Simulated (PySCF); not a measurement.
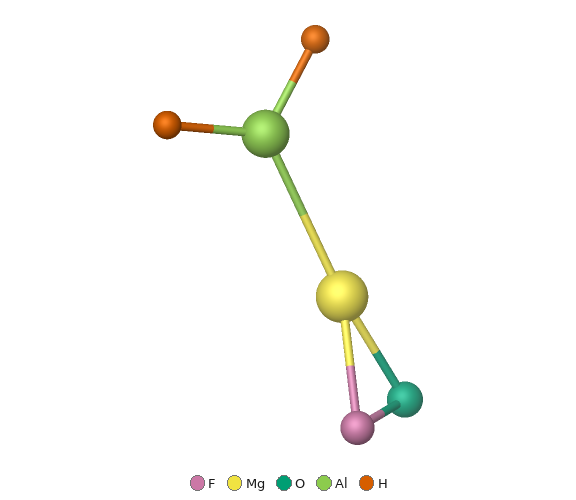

The geometry was computed by an optimisation with PBE0-D4/def2-TZVP. No frequency run is at hand to confirm it as a minimum. Method: RHF-CCSD(T), frozen core/def2-TZVPP, density fitting (PySCF 2.14.0).

Predict the main results.

The species is AlFH₂MgO.
- T1 diagnostic: 0.016

The CCSD(T)/def2-TZVPP run behind this (6 atoms in its input) took 7.9 min of wall time on 2 threads of Arm Neoverse V1. The host was shared with other jobs.
